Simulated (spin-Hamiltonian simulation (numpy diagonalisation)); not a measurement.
# An aluminium centre: resonance fields against angle

Each point is a computed resonance of a spin-1/2 centre with an aluminium nucleus at 34 GHz for one direction of the field in the zy plane. Spin S = 1/2; g = 2.0052, 2.0125 and 2.0046 along x, y and z; A⊥(²⁷Al) = 443 MHz and A∥(²⁷Al) = 564 MHz.

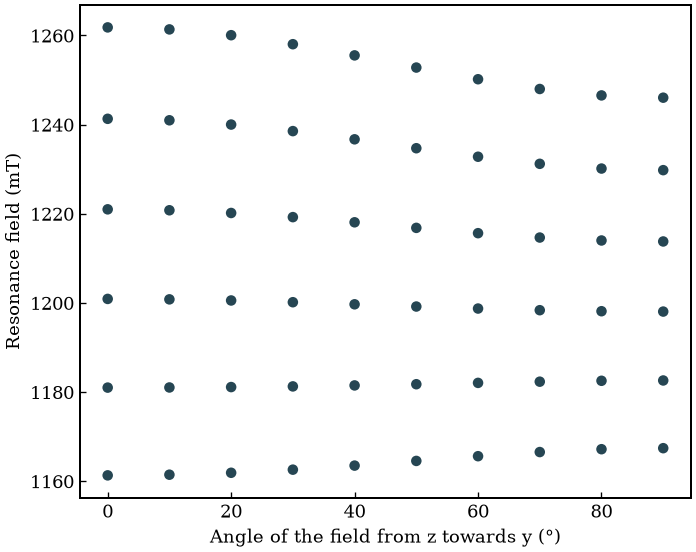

The ²⁷Al nucleus, with spin 5/2, splits the resonance into six. With the field along z the lines run from 1161.3 to 1261.8 mT, so |A| = g μ_B ΔB/h = 564 MHz for a mean step of 20.10 mT. With the field along y the lines run from 1167.4 to 1246.0 mT, so |A| = g μ_B ΔB/h = 443 MHz for a mean step of 15.73 mT.
